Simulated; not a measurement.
# The band structure of 2H-WS₂ bilayer, 2H (AA')

2H-WS₂ bilayer, 2H (AA'); a = 3.172 Å in the plane. These bands were computed with r²SCAN (a plane-wave cutoff of 500 eV and 18 × 18 × 1 k-points). Zero is the top of the valence band.

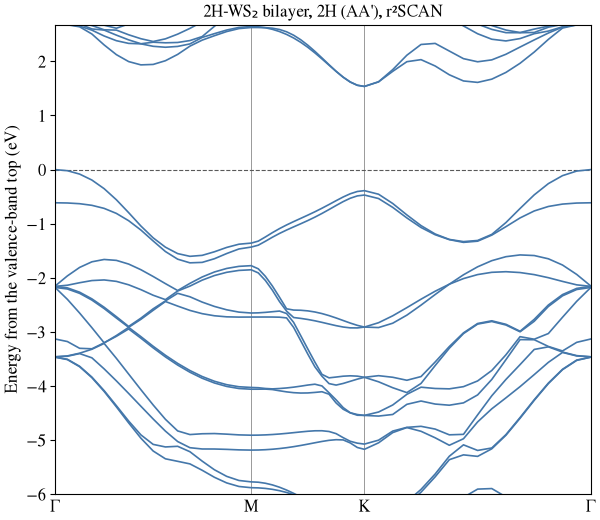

## Exercises

1. Where on the path is the highest filled state?
2. Where does the lowest empty state lie?
3. Is the gap on this path direct, and how large is it?

## Answers

1. At Γ.
2. At K.
3. Indirect, 1.54 eV; the smallest vertical gap is 1.93 eV.

Spin–orbit coupling is left out.

Measured cost: 44 s on 4 threads of Arm Neoverse V1, shared host (SCF, bands and DOS, r2SCAN-D4, WS2, 6 atoms, k-mesh 18×18×1, cutoff 500 eV).
